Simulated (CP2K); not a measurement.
# 2-fluoropyridine: bond lengths and angles

2-fluoropyridine (C₅H₄FN), its geometry optimised with PBE in CP2K. Hydrogen atoms carry no label.

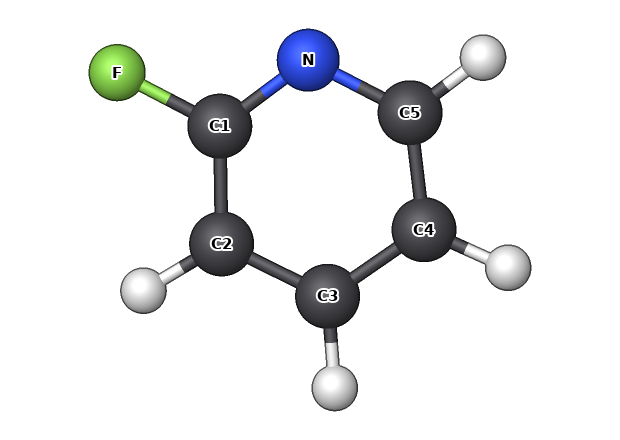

All atoms other than hydrogen lie in one plane, to within 0.01 Å. Among the bonds without hydrogen the shortest is a C–N bond with 1.318 Å, the longest a C–C bond with 1.400 Å.

```
 bond  length (Å)
 F–C1       1.364
C1–C2       1.397
 C1–N       1.318
C2–C3       1.393
C3–C4       1.400
C4–C5       1.394
 C5–N       1.351
```

```
   angle  degrees
 F–C1–C2    117.7
  F–C1–N    115.8
 C2–C1–N    126.4
C1–C2–C3    116.5
C2–C3–C4    119.2
C3–C4–C5    118.4
 C4–C5–N    123.4
 C1–N–C5    116.1
```

The run (CP2K, relaxation, PBE, C5H4FN, 11 atoms, basis TZV2P-MOLOPT) took 2.2 min on 2 threads of Arm Neoverse V1, shared host.
